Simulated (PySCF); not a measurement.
## Electronic structure of C₅H₁₆Si₂ (SiHMe2(SiMe3)) in real space

Input

```
{"job": {"kind": "nmr", "xc": "PBE0", "basis": "pcSseg-1"}, "charge": 0, "multiplicity": 1}
Si     0.632811     1.094930     0.717421
H      0.638907     1.139392     2.220912
C      2.424279     1.056805     0.112987
H      2.981266     1.945407     0.450005
H      2.460667     1.029582    -0.987621
H      2.948872     0.165270     0.490927
C     -0.231072     2.648837     0.074081
H     -1.268082     2.705844     0.439680
H     -0.261054     2.645600    -1.026905
H      0.293633     3.561780     0.396935
Si    -0.503115    -0.833511    -0.001764
C     -2.341376    -0.691881     0.410359
C     -0.297096    -0.991865    -1.874880
C      0.218443    -2.364064     0.836738
H     -2.891089    -1.586746     0.075448
H     -2.790422     0.184491    -0.083359
H     -2.497757    -0.584645     1.495235
H     -0.701991    -0.109864    -2.395690
H      0.764640    -1.089538    -2.151492
H     -0.827874    -1.879842    -2.255863
H      1.292988    -2.470220     0.619131
H      0.100399    -2.308410     1.929936
H     -0.288729    -3.277704     0.486017
```

Command:

```sh
OMP_NUM_THREADS=2 python probes_run.py task.json out
```

Geometry: PBE0-D3(BJ)/def2-SVP.

Method: PBE0/pcSseg-1, SCF density, gas phase, non-relativistic in PySCF.

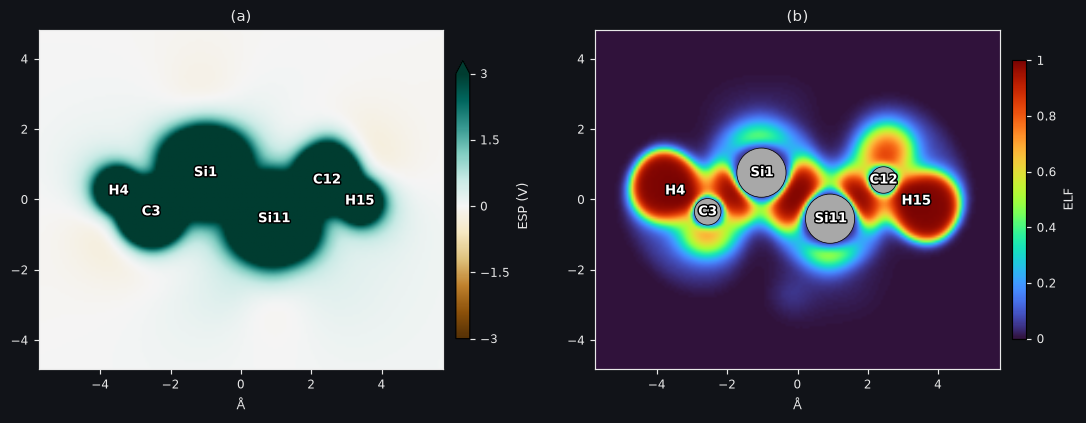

Figure 1. (a) molecular electrostatic potential; (b) ELF on the plane of atoms Si1, C3 and H4. Grey discs cover the atomic cores in the ELF map.

Question: Read the bonding off the picture.

Answer: Atoms in the plane: Si, C and H.
C–Si (1.89 Å): the ELF peaks at about 0.95 between the atoms, as expected for a shared electron pair.
Si–Si (2.35 Å): the ELF peaks at about 1 between the atoms (a shared electron pair).
C–H (1.10 Å): the ELF climbs to about 1 towards the hydrogen, as it does in any bond to H (a covalent bond by its length).
The potential has no marked negative region in this plane.

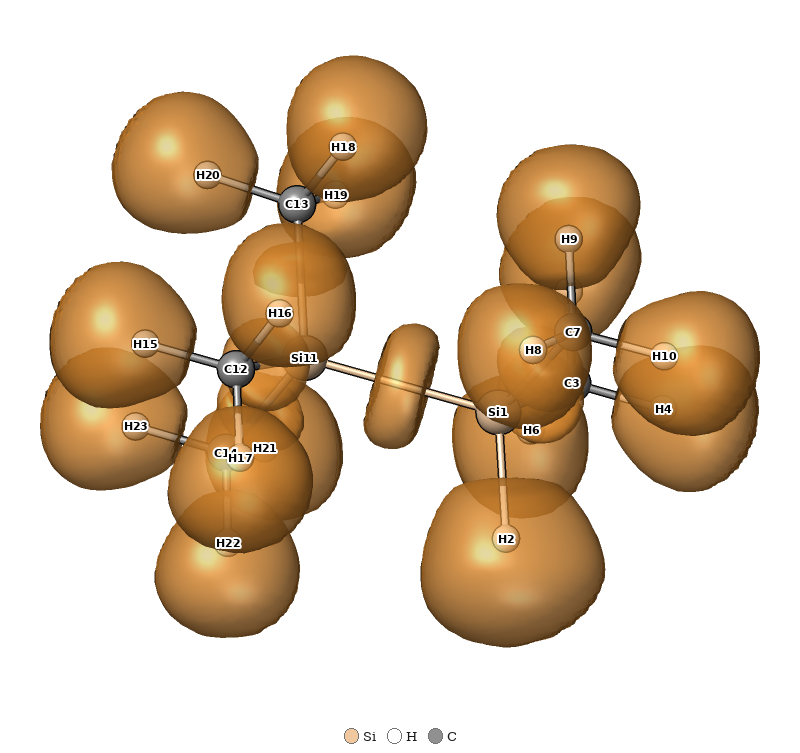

Figure 2. Isosurface of the electron localisation function at 0.85 (orange), seen from one side. Core shells and regions of very low density are left out.

Question: What do the ELF domains correspond to?

Answer: The surface consists of five regions between bonded C–Si atoms (shared pairs), one region between bonded Si–Si atoms (shared pairs) and 16 regions around hydrogen nuclei.

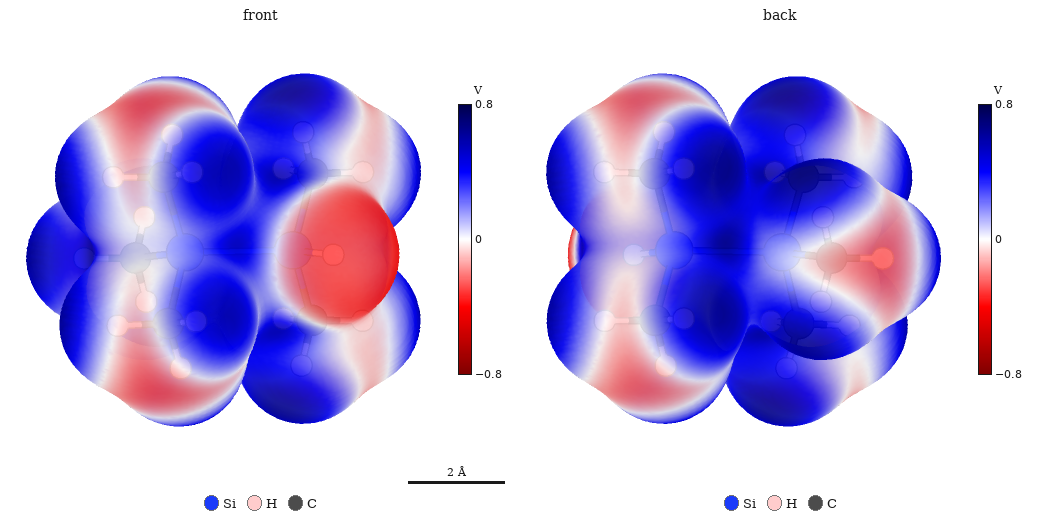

Figure 3. The molecular electrostatic potential painted on the density surface at 0.002 e/bohr³, seen from the front and from behind; the colour scale runs from red (negative) to blue (positive).

Question: Which sites attract a positive test charge, and which a negative one?

Answer: A positive charge is drawn to the negative regions and a negative charge to the positive ones. The most negative region (about −0.4 V) lies over H2, the most positive (about +0.6 V) over the H and Si atoms.

The PBE0/pcSseg-1 NMR shielding run behind this (23 atoms in its input) needed 45 s of wall time on 2 threads of Intel Xeon Platinum 8259CL, with a peak memory of 1.8 GiB. The host was shared with other jobs, which can slow a run.
